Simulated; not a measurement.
# ZrSiB in the AlB2 type: electron–phonon coupling and resistivity

How good a conductor is ZrSiB in the AlB2 type when only phonons scatter, and how much computing does the answer need?

Calculated with an electronic-structure code; DFT PBE, scalar-relativistic, plane waves, PAW; PAW set soft_1.

The structure was built from a prototype and need not be the compound's stable phase.

**1. Set-up**

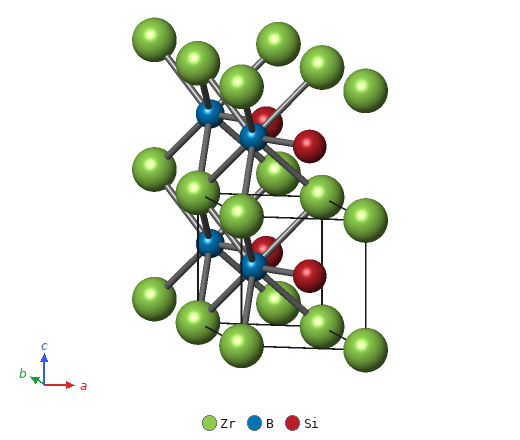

The cell as given, slightly off an axis (zirconium green, boron blue, silicon red). 1×2×2 cells are drawn. Bonds to atoms that aren't drawn are left out. Some periodic images of atoms are drawn too.

**2. Rough relaxation**

The start is far from rest, so a relaxation with loose thresholds does the first part.

File input.yaml:

```yaml
crystal:
  lattice:
    - [3.80882, 0.0, 0.0]
    - [-1.90441, 3.29853, 0.0]
    - [0.0, 0.0, 3.99926]
  atoms:
    - { symbol: Zr, position: [0.0, 0.0, 0.0] }
    - { symbol: B, position: [0.33333333, 0.66666667, 0.5] }
    - { symbol: Si, position: [0.66666667, 0.33333333, 0.5] }
kpoints:
  mp_grid: { grid: [6, 6, 6] }
hamiltonian:
  xc: pbe
  pseudopotentials: { kind: paw, paw: { folder: soft_1 } }
scf:
  occupations: { method: gaussian, width: 0.1 }
output:
  forces: true
  stress: true
  eigenvalues: true
relax:
  adjacent_minimum: "off"
  f_tol: 0.05
  max_steps: 80
  cell: { stress_tol: 0.5 }
```

Run with:

```bash
$ dft run input.yaml --threads 4 --pin off --max-ram 12288MiB --backend cpu --events-out ev --progress --plain --runs-dir out
```

Numbers of over 12 decimals in the logs are rounded to 6 here.

The program printed:

```text
The last accepted step is kept in <dir> (removed where the run ends without a failure and the disk answers)
Engine: dft, aarch64-unknown-linux-gnu
Pseudopotentials: kind: paw
Pseudopotential: Zr, paw, valence charge 12, recommended cutoff 420 eV (normal), soft_1/Zr.paw
Pseudopotential: B, paw, valence charge 3, recommended cutoff 420 eV (normal), soft_1/B.paw
Pseudopotential: Si, paw, valence charge 4, recommended cutoff 420 eV (normal), soft_1/Si.paw
Functional definition: PBE
  parameter kappa = 0.804
  parameter beta = 0.066725
  exchange = pbe_x(kappa = kappa, mu = beta*pi^2/3)
  correlation = pbe_c(beta = beta)
Crystal: 3 atoms, lattice volume = 50.245 Å³
Basis set: ecut = 420 eV, 985 PW (Γ), exchange–correlation on 54×54×54 points (8 copies of the dense FFT grid, shifted against one another)
Bands: 14, of which v1, the nominal top of the filled ones, is band 10 counted from 1 (9 counted from 0)
Symmetry: 12 space group operations
Space group: P-6m2 (ITA 187), of the structure as read, at distance tolerance 3.7e-5 Å
k-points: 28 of 216 (time reversal used)
Non-local potential: Zr, projectors of the file, l = 0: 3, l = 1: 2, l = 2: 2, l = 3: 1
Non-local potential: B, projectors of the file, l = 0: 2, l = 1: 2, l = 2: 1
Non-local potential: Si, projectors of the file, l = 0: 2, l = 1: 2, l = 2: 1
PAW form: soft (Blöchl's): semilocal exchange-correlation on the pseudo side does not see the compensation charge
PAW one-centre angular grid: Zr, 590 points (default); XC on 64 Gauss nodes
PAW one-centre angular grid: B, 110 points (default); XC on 64 Gauss nodes
PAW one-centre angular grid: Si, 110 points (default); XC on 64 Gauss nodes
Initial density: superposition of atomic densities (chi_scale 0.1, normalization cell, long waves kept (reshape's long-wave potential 0.00 eV rms))
Initial wavefunctions: pseudopotential atomic-orbital guess
Functional: x = pbe(κ = 0.804, μ = 0.219515), c = pbe(β = 0.066725)
SCF iter   1: F=—  HF=-4976.376196 eV  |F-HF|=—  |Δ(HF+E_count)|=         —  Δρ=3.22e-2  dr2=9.60e-1  ethr=3.10e-3  ⟨swp⟩=5.5  Hψ=2244  notcnv=0
preconditioner: auto → none  [metal: Δε(μ)=0.052 eV  Ē_g=6.926 eV  σ=0.100 eV  W_gap=0.29  n_scr=8 (ndim 8)  ℏωp=17.4 eV  f_vac=0.000  D(μ)=2.61/eV (n_scr^D=20)  sad-step TF]
SCF iter   2: F=—  HF=-4976.257779 eV  |F-HF|=—  |Δ(HF+E_count)|=   1.18e-1  Δρ=2.08e-2  dr2=4.16e-1  ethr=3.10e-3  ⟨swp⟩=1.3  Hψ=624  notcnv=0
SCF iter   3: F=—  HF=-4976.168126 eV  |F-HF|=—  |Δ(HF+E_count)|=   8.97e-2  Δρ=1.85e-3  dr2=2.99e-3  ethr=2.19e-3  ⟨swp⟩=2.4  Hψ=646  notcnv=0  defer=1
SCF iter   4: F=—  HF=-4976.167307 eV  |F-HF|=—  |Δ(HF+E_count)|=   8.19e-4  Δρ=5.91e-4  dr2=2.86e-4  ethr=1.57e-5  ⟨swp⟩=2.3  Hψ=720  notcnv=0  defer=6
SCF iter   5: F=—  HF=-4976.167281 eV  |F-HF|=—  |Δ(HF+E_count)|=   2.55e-5  Δρ=2.09e-4  dr2=2.56e-5  ethr=1.50e-6  ⟨swp⟩=2.8  Hψ=637  notcnv=0  defer=6
SCF iter   6: F=—  HF=-4976.167285 eV  |F-HF|=—  |Δ(HF+E_count)|=   3.31e-6  Δρ=4.81e-5  dr2=1.32e-6  ethr=1.35e-7  ⟨swp⟩=2.0  Hψ=520  notcnv=0  defer=6
SCF iter   7: F=-4976.167285 eV  HF=-4976.167285 eV  |F-HF|=1.30e-8  |Δ(HF+E_count)|=   3.32e-8  Δρ=7.93e-6  dr2=3.55e-8  ethr=5.26e-10  ⟨swp⟩=6.3  Hψ=1889  notcnv=0
SCF 1 converged in 7 iterations: F = -4976.167285 eV  dr2 = 3.55e-8
  greatest PAW one-centre occupation: 0.996 electrons in one spin orbital (limit 2), on the Zr atom at site 0 (counted from 0), in its partial waves of l = 0
relax step   1: F+E_penalty+E_count = -4976.16728452 eV  Δ(F+E_penalty+E_count) = +0.000e0 eV  max|allowed force component| = 4.009e-17 eV/Å  Δτ_max = 0.0000 Å  P = -25.048 GPa  Ω = 50.245 Å³  (7 SCF iters, dr2 threshold 1.00e-7 eV, accepted)
Crystal: 3 atoms, lattice volume = 43.701 Å³
Basis set: ecut = 420 eV, 865 PW (Γ), exchange–correlation on 54×54×54 points (8 copies of the dense FFT grid, shifted against one another)
Initial density: handed on by an earlier stage of this run
Initial wavefunctions: those handed on with the density
iter 1 solved again at ethr=3.59e-4 eV; its pass at ethr=3.10e-3 eV (dr2=6.83e-2 eV) is discarded
SCF iter   1: F=—  HF=-4977.005819 eV  |F-HF|=—  |Δ(HF+E_count)|=         —  Δρ=9.09e-3  dr2=6.89e-2  ethr=3.59e-4  ⟨swp⟩=1.0  Hψ=2664  notcnv=0
preconditioner: auto → none  [metal: Δε(μ)=0.059 eV  Ē_g=7.541 eV  σ=0.100 eV  W_gap=0.32  n_scr=8 (ndim 8)  ℏωp=18.6 eV  f_vac=0.000  D(μ)=1.97/eV (n_scr^D=20)]
SCF iter   2: F=—  HF=-4976.987133 eV  |F-HF|=—  |Δ(HF+E_count)|=   1.87e-2  Δρ=1.93e-3  dr2=2.29e-3  ethr=3.59e-4  ⟨swp⟩=2.0  Hψ=607  notcnv=0
SCF iter   3: F=—  HF=-4976.986212 eV  |F-HF|=—  |Δ(HF+E_count)|=   9.20e-4  Δρ=4.39e-4  dr2=6.05e-5  ethr=1.21e-5  ⟨swp⟩=2.1  Hψ=515  notcnv=0
SCF iter   4: F=—  HF=-4976.986160 eV  |F-HF|=—  |Δ(HF+E_count)|=   5.28e-5  Δρ=6.42e-5  dr2=1.65e-6  ethr=3.18e-7  ⟨swp⟩=2.4  Hψ=526  notcnv=0
iter 5 did not close the SCF: its close was put off for the readings that it lacked (scf_convergence_deferred on its scf_iter line)
SCF iter   5: F=-4976.986159 eV  HF=-4976.986159 eV  |F-HF|=1.20e-8  |Δ(HF+E_count)|=   8.41e-7  Δρ=1.19e-5  dr2=5.26e-8  ethr=8.66e-9  ⟨swp⟩=2.0  Hψ=606  notcnv=0
SCF iter   6: F=-4976.986159 eV  HF=-4976.986159 eV  |F-HF|=2.12e-10  |Δ(HF+E_count)|=   4.39e-9  Δρ=2.64e-6  dr2=2.31e-9  ethr=2.77e-10  ⟨swp⟩=2.2  Hψ=1268  notcnv=0
SCF 2 converged in 6 iterations: F = -4976.986159 eV  dr2 = 2.31e-9
relax step   2: F+E_penalty+E_count = -4976.98615876 eV  Δ(F+E_penalty+E_count) = -8.189e-1 eV  max|allowed force component| = 1.156e-16 eV/Å  Δτ_max = 0.0000 Å  P = -13.505 GPa  Ω = 43.701 Å³  energy of the carried Pulay correction = +1.353e-3 eV  (6 SCF iters, dr2 threshold 3.00e-7 eV, accepted)
Crystal: 3 atoms, lattice volume = 38.043 Å³
Basis set: ecut = 420 eV, 751 PW (Γ), exchange–correlation on 54×54×54 points (8 copies of the dense FFT grid, shifted against one another)
iter 1 solved again at ethr=6.13e-4 eV; its pass at ethr=3.10e-3 eV (dr2=1.16e-1 eV) is discarded
SCF iter   1: F=—  HF=-4977.149092 eV  |F-HF|=—  |Δ(HF+E_count)|=         —  Δρ=1.32e-2  dr2=1.17e-1  ethr=6.13e-4  ⟨swp⟩=1.0  Hψ=2729  notcnv=0
preconditioner: auto → none  [metal: Δε(μ)=0.040 eV  Ē_g=8.381 eV  σ=0.100 eV  W_gap=0.22  n_scr=8 (ndim 8)  ℏωp=20.0 eV  f_vac=0.000  D(μ)=2.12/eV (n_scr^D=20)]
SCF iter   2: F=—  HF=-4977.116245 eV  |F-HF|=—  |Δ(HF+E_count)|=   3.28e-2  Δρ=3.29e-3  dr2=6.11e-3  ethr=6.13e-4  ⟨swp⟩=2.0  Hψ=620  notcnv=0
SCF iter   3: F=—  HF=-4977.113955 eV  |F-HF|=—  |Δ(HF+E_count)|=   2.29e-3  Δρ=5.23e-4  dr2=6.83e-5  ethr=3.22e-5  ⟨swp⟩=2.0  Hψ=526  notcnv=0
SCF iter   4: F=—  HF=-4977.113905 eV  |F-HF|=—  |Δ(HF+E_count)|=   4.93e-5  Δρ=8.40e-5  dr2=2.02e-6  ethr=3.59e-7  ⟨swp⟩=2.5  Hψ=543  notcnv=0
iter 5 did not close the SCF: its close was put off for the readings that it lacked (scf_convergence_deferred on its scf_iter line)
SCF iter   5: F=-4977.113905 eV  HF=-4977.113905 eV  |F-HF|=5.66e-9  |Δ(HF+E_count)|=   9.32e-7  Δρ=1.13e-5  dr2=2.61e-8  ethr=1.07e-8  ⟨swp⟩=2.1  Hψ=628  notcnv=0
SCF iter   6: F=-4977.113905 eV  HF=-4977.113905 eV  |F-HF|=5.10e-10  |Δ(HF+E_count)|=   1.12e-8  Δρ=2.69e-6  dr2=2.20e-9  ethr=1.37e-10  ⟨swp⟩=2.4  Hψ=1446  notcnv=0
SCF 3 converged in 6 iterations: F = -4977.113905 eV  dr2 = 2.20e-9
relax step   3: F+E_penalty+E_count = -4977.11390457 eV  Δ(F+E_penalty+E_count) = -1.277e-1 eV  max|allowed force component| = 8.789e-17 eV/Å  Δτ_max = 0.0000 Å  P = +9.149 GPa  Ω = 38.043 Å³  energy of the carried Pulay correction = +2.687e-3 eV  (6 SCF iters, dr2 threshold 3.00e-7 eV, accepted)
[...]
relax step   4: F+E_penalty+E_count = -4977.16430167 eV  Δ(F+E_penalty+E_count) = -5.040e-2 eV  max|allowed force component| = 1.542e-16 eV/Å  Δτ_max = 0.0000 Å  P = -0.428 GPa  Ω = 39.970 Å³  energy of the carried Pulay correction = +2.214e-3 eV  (6 SCF iters, dr2 threshold 3.00e-7 eV, accepted)
Basis set: ecut = 420 eV, 787 PW (Γ), exchange–correlation on 48×48×50 points (8 copies of the dense FFT grid, shifted against one another)
Initial wavefunctions: pseudopotential atomic-orbital guess (no wavefunctions were taken with the density)
iter 1 solved again at ethr=9.02e-8 eV; its pass at ethr=3.10e-3 eV (dr2=1.71e-5 eV) is discarded
SCF iter   1: F=—  HF=-4977.162955 eV  |F-HF|=—  |Δ(HF+E_count)|=         —  Δρ=1.61e-4  dr2=1.06e-6  ethr=9.02e-8  ⟨swp⟩=3.1  Hψ=3490  notcnv=0
preconditioner: auto → none  [metal: Δε(μ)=0.035 eV  Ē_g=7.997 eV  σ=0.100 eV  W_gap=0.20  n_scr=8 (ndim 8)  ℏωp=19.5 eV  f_vac=0.000  D(μ)=2.40/eV (n_scr^D=20)]
SCF iter   2: F=—  HF=-4977.162996 eV  |F-HF|=—  |Δ(HF+E_count)|=   4.13e-5  Δρ=8.18e-5  dr2=2.73e-7  ethr=5.59e-9  ⟨swp⟩=2.1  Hψ=517  notcnv=0
SCF iter   3: F=—  HF=-4977.162998 eV  |F-HF|=—  |Δ(HF+E_count)|=   1.75e-6  Δρ=6.22e-6  dr2=9.64e-9  ethr=1.44e-9  ⟨swp⟩=2.0  Hψ=551  notcnv=0
iter 4 did not close the SCF: its close was put off for the readings that it lacked (scf_convergence_deferred on its scf_iter line)
SCF iter   4: F=-4977.162998 eV  HF=-4977.162998 eV  |F-HF|=9.09e-13  |Δ(HF+E_count)|=   4.41e-9  Δρ=6.95e-7  dr2=1.05e-10  ethr=5.07e-11  ⟨swp⟩=2.0  Hψ=542  notcnv=0
iter 5 did not close the SCF: its close was put off for the readings that it lacked (scf_convergence_deferred on its scf_iter line)
SCF iter   5: F=-4977.162998 eV  HF=-4977.162998 eV  |F-HF|=0.00e0  |Δ(HF+E_count)|=  2.09e-11  Δρ=1.72e-7  dr2=4.64e-12  ethr=1.00e-12  ⟨swp⟩=2.5  Hψ=652  notcnv=0
SCF iter   6: F=-4977.162998 eV  HF=-4977.162998 eV  |F-HF|=0.00e0  |Δ(HF+E_count)|=  2.73e-12  Δρ=1.91e-8  dr2=9.04e-14  ethr=1.00e-12  ⟨swp⟩=1.3  Hψ=904  notcnv=0
SCF 5 converged in 6 iterations: F = -4977.162998 eV  dr2 = 9.04e-14
relax step   5: F+E_penalty+E_count = -4977.16299821 eV  Δ(F+E_penalty+E_count) = +1.303e-3 eV  max|allowed force component| = 1.110e-16 eV/Å  Δτ_max = 0.0000 Å  P = -0.451 GPa  Ω = 39.970 Å³  stress off target by 4.72e-1 GPa  SCF on the basis re-selected at this cell (its energy is not comparable with the rows above)  (6 SCF iters)
basis re-selected at this cell: Δ(F+E_penalty+E_count) = +1.303e-3 eV, ΔP = -0.023 GPa vs the last step (what re-selecting the basis moved, of the pressure what is left beyond the Pulay correction that the steps carried, after the strain that the cell walked since its last selection, with what the two solves' SCF thresholds leave and, on support functions, any second-order correction that the steps lacked; it is no measure of the basis error at this ecutwfc). The dense FFT grid was sized anew with the basis: this SCF ran on 24×24×25 points, the steps before it on 27×27×27, so part of this shift can come from that change (see relax.cell in the input reference). [rest of the remark cut]
SCF converged after 6 iterations
Free energy (F): -4977.162998 eV
Harris-Foulkes:  -4977.162998 eV  (|F-HF|=0.00e0)
Internal energy: -4977.150987 eV  (E = F + TS)
E sigma→0 (E₀):  -4977.156993 eV
Entropy (-TS):   -0.012011 eV (-4.004 meV/atom)
Fermi energy:    14.642268 eV
--- Per-component energies (eV) ---
  E_band       = -47.231033
  E_kinetic    = 410.539843
  E_local      = -619.530025  (includes V_loc(G=0)·N_el)
  E_nonlocal   = 105.085221
  E_hartree    = 214.148969
  E_xc         = -246.648912
  E_vxc        = -272.887681  (∫ρ·V_xc dr)
  E_paw        = -3553.840535  (= ΣΔE_a)
  E_vpaw       = -98.736340  (= ΣTr[D̂ρ^β])
  E_aug_tail   = 0.000014  (compensation charges beyond the density's cutoff)
  E_ewald      = -1286.905562
  E_smearing   = -0.012011  (= −TS)
  E_closure    = -0.000000  (closes the sum)
  Σ components = -4977.162998   (vs F -4977.162998, Δ=0.00e0)
--- Forces (eV/Å), atoms counted from 1 ---
  atom   1  Zr    -0.00000000     0.00000000     0.00000000
  atom   2  B      0.00000000    -0.00000000     0.00000000
  atom   3  Si    -0.00000000     0.00000000     0.00000000
  max |Σ_I F_I| component: 1.11e-16 eV/Å
--- Stress (GPa, compression-positive) ---
       -0.472204       0.000000       0.000000
        0.000000      -0.472204       0.000000
        0.000000       0.000000      -0.409708
  P = ⅓ Tr σ = -0.4514 GPa (-4.514 kbar)
--- Band table (eV; the first three rows and the last of 28) ---
  k-point 0: bands = [... 6 lower, 10.9164, 11.5485, 11.6513, 16.0212, 16.1240, 16.1240, 16.3400, 16.3400]
  k-point 1: bands = [... 6 lower, 11.1315, 11.1315, 13.2829, 14.6156, 14.6156, 16.2497, 16.5673, 16.5673]
  k-point 2: bands = [... 6 lower, 11.6973, 11.6973, 13.5784, 13.5784, 14.9532, 15.1594, 15.1594, 16.9008]
  k-point 27: bands = [... 6 lower, 8.8605, 10.7601, 11.1124, 17.0664, 17.3734, 17.4208, 18.4003, 18.5629]
--- Relaxed structure (4 steps of the walk, 4 accepted, 1 SCFs on fresh bases) ---
  F+E_penalty+E_count = -4977.16299821 eV   max|allowed force component| = 1.110e-16 eV/Å   (the final SCF, on the basis selected at the relaxed cell)
  cell:  # Å, volume = 39.9700 Å³
    - [3.527215, 0.0, 0.0]
    - [-1.763608, 3.054658, 0.0]
    - [0.0, 0.0, 3.709704]
  atoms:
    - { symbol: Zr, position: [0, 0, 0.0] }
    - { symbol: B, position: [0.333333, 0.666667, 0.500000] }
    - { symbol: Si, position: [0.666667, 0.333333, 0.500000] }
```

Elapsed: 2.9 s, on 4 threads of Arm Neoverse V2, shared host; peak memory 0.34 GiB.

Step by step:

```csv
step,energy less that of the first step (eV),largest force component (eV/Å),pressure (GPa),volume (Å³)
1,0.0000,0.0000,-25.05,50.24
2,-0.8189,0.0000,-13.50,43.70
3,-0.9466,0.0000,9.15,38.04
4,-0.9970,0.0000,-0.43,39.97
5*,-0.9957,0.0000,-0.45,39.97
```

Relaxation steps marked * repeat the geometry before them on a plane-wave basis chosen anew for their cell, so energy and pressure can jump there.

Forces are held to the 12 operations that the run works with; a distortion that breaks them can't arise in this run.

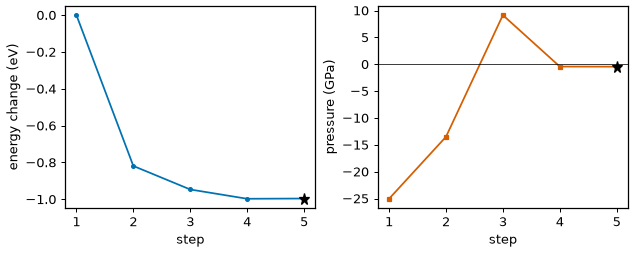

Energy and pressure along the relaxation. Stars mark steps on a basis chosen anew.

```csv
"conventional cell, symmetrised",before,after,change
a (Å),3.809,3.527,-7.4 %
b (Å),3.809,3.527,-7.4 %
c (Å),3.999,3.710,-7.2 %
volume (Å³/atom),16.75,13.32,-20.4 %
```

The relaxed structure:

```
Zr B Si
1.0
     3.52722    0.00000    0.00000
    -1.76361    3.05466    0.00000
     0.00000    0.00000    3.70970
Zr B Si
1 1 1
Cartesian
  0.0000 0.0000 0.0000
  0.0000 2.0364 1.8549
  1.7636 1.0182 1.8549
```

Numbers from this step:

* pressure: -0.4514 GPa
* volume per atom: 13.32 Å³/atom
* metallic on mesh: yes
* gap on the k-mesh: 0 eV

The largest force is now zero by symmetry and the largest stress component 0.47 GPa.

**3. Relaxing cell and atoms**

Lattice constant and positions set the bands and the force constants, so the cell is relaxed first.

input.yaml, the sections that differ from step 2:

```yaml
crystal:
  lattice:
    - [3.5272154045, 0.0, 0.0]
    - [-1.7636077022, 3.0546581449, 0.0]
    - [0.0, 0.0, 3.709703509]
  atoms:
    - { symbol: Zr, position: [0.0, 0.0, 0.0] }
    - { symbol: B, position: [0.3333333333, 0.6666666667, 0.5] }
    - { symbol: Si, position: [0.6666666667, 0.3333333333, 0.5] }
kpoints:
  mp_grid: { grid: [9, 9, 8] }
relax:
  adjacent_minimum: "off"
  f_tol: 0.005
  max_steps: 80
  cell: { stress_tol: 0.05 }
# hamiltonian, scf, output: as in step 2
```

The program printed:

```text
[the first part of the log is left out]
  E_vxc        = -273.052079  (∫ρ·V_xc dr)
  E_paw        = -3553.895290  (= ΣΔE_a)
  E_vpaw       = -98.797630  (= ΣTr[D̂ρ^β])
  E_aug_tail   = 0.000014  (compensation charges beyond the density's cutoff)
  E_ewald      = -1288.914132
  E_smearing   = -0.010285  (= −TS)
  E_closure    = 0.000000  (closes the sum)
  Σ components = -4977.179283   (vs F -4977.179283, Δ=0.00e0)
[...]
--- Stress (GPa, compression-positive) ---
       -0.020110      -0.000000       0.000000
       -0.000000      -0.020110       0.000000
        0.000000       0.000000       0.018101
  P = ⅓ Tr σ = -0.0074 GPa (-0.074 kbar)
--- Band table (eV; the first three rows and the last of 60) ---
[...]
--- Relaxed structure (3 steps of the walk, 3 accepted, 1 SCFs on fresh bases) ---
[...]
cell:  # Å, volume = 39.7839 Å³
    - [3.519977, -2.880818980536628e-11, 0.0]
    - [-1.759989, 3.048390, 0.0]
    - [0.0, 0.0, 3.707640]
  atoms:
    - { symbol: Zr, position: [0, 0, 0.0] }
    - { symbol: B, position: [0.333333, 0.666667, 0.500000] }
    - { symbol: Si, position: [0.666667, 0.333333, 0.500000] }
```

Elapsed: 3.8 s, on 4 threads; peak memory 0.36 GiB; 14 s of CPU time.

The steps of the relaxation:

```csv
step,energy less that of the first step (eV),largest force component (eV/Å),pressure (GPa),volume (Å³)
1,0.0000,0.0000,-0.86,39.97
2,-0.0005,0.0000,0.17,39.73
3,-0.0006,0.0000,-0.01,39.78
4,-0.0006,0.0000,-0.01,39.78
```

The log counts 1 steps on a newly chosen plane-wave basis, not all of them marked here; energy and pressure can jump at such steps.

```csv
"conventional cell, symmetrised",before,after,change
a (Å),3.527,3.520,-0.2 %
b (Å),3.527,3.520,-0.2 %
c (Å),3.710,3.708,-0.1 %
volume (Å³/atom),13.32,13.26,-0.5 %
```

Final coordinates:

```
Zr B Si
1.0
     3.51998    0.00000    0.00000
    -1.75999    3.04839    0.00000
     0.00000    0.00000    3.70764
Zr B Si
1 1 1
Direct
  0.00000 0.00000 0.00000
  0.33333 0.66667 0.50000
  0.66667 0.33333 0.50000
```

Numbers from this step:

```yaml
pressure: -0.007373 GPa
volume_per_atom: 13.26 Å³/atom
```

The largest force is now zero by symmetry and the largest stress component 0.020 GPa.

**4. Tight relaxation**

No force is left; the cell is relaxed once more with another smearing and tight thresholds.

input.yaml, the sections that differ from step 3:

```yaml
crystal:
  lattice:
    - [3.5199771179, 0.0, 0.0]
    - [-1.7599885589, 3.0483896049, 0.0]
    - [0.0, 0.0, 3.7076399539]
  atoms:
    - { symbol: Zr, position: [0.0, 0.0, 0.0] }
    - { symbol: B, position: [0.3333333333, 0.6666666667, 0.5] }
    - { symbol: Si, position: [0.6666666667, 0.3333333333, 0.5] }
scf:
  occupations: { method: methfessel_paxton, width: 0.2 }
relax:
  adjacent_minimum: "off"
  f_tol: 0.001
  max_steps: 60
  cell: { stress_tol: 0.01 }
# kpoints, hamiltonian, output: as in step 3
```

The program printed:

```text
[the first part of the log is left out]
  E_vxc        = -273.059224  (∫ρ·V_xc dr)
  E_paw        = -3553.897502  (= ΣΔE_a)
  E_vpaw       = -98.799859  (= ΣTr[D̂ρ^β])
  E_aug_tail   = 0.000014  (compensation charges beyond the density's cutoff)
  E_ewald      = -1288.996286
  E_smearing   = -0.004384  (= −TS)
  E_closure    = 0.000000  (closes the sum)
  Σ components = -4977.176499   (vs F -4977.176499, Δ=0.00e0)
[...]
--- Stress (GPa, compression-positive) ---
        0.001748       0.000000      -0.000000
        0.000000       0.001748      -0.000000
        0.000000      -0.000000       0.003128
  P = ⅓ Tr σ = 0.0022 GPa (0.022 kbar)
--- Band table (eV; the first three rows and the last of 60) ---
[...]
--- Relaxed structure (3 steps of the walk, 3 accepted, 1 SCFs on fresh bases) ---
[...]
cell:  # Å, volume = 39.7765 Å³
    - [3.519327, -2.8862314638787484e-11, 0]
    - [-1.759664, 3.047827, 0]
    - [0.0, 0, 3.708313]
  atoms:
    - { symbol: Zr, position: [0, 0, 0] }
    - { symbol: B, position: [0.333333, 0.666667, 0.5] }
    - { symbol: Si, position: [0.666667, 0.333333, 0.5] }
```

The job ended after 3.4 s (4 threads; peak memory 0.36 GiB; 12 s of CPU time).

Little changed from the start: no atom moved by 0.005 Å and no cell edge by 0.1 %.

Numbers from this step:

| Property | Result |
| --- | --- |
| pressure | 0.002208 GPa |

The largest force is now zero by symmetry and the largest stress component 0.0031 GPa, small enough for phonons.

(Part 1 of 4 ends here.)

[Logs are printed without paths, hosts, clocks, repeated set-up lines and the standing remarks that a program may print on its own settings, such as how far it seeks lower states.]

[Hosts, paths, dates, database ids (printed as entryN), source tags and the programs' standing remarks are cut or masked in the printed files.]
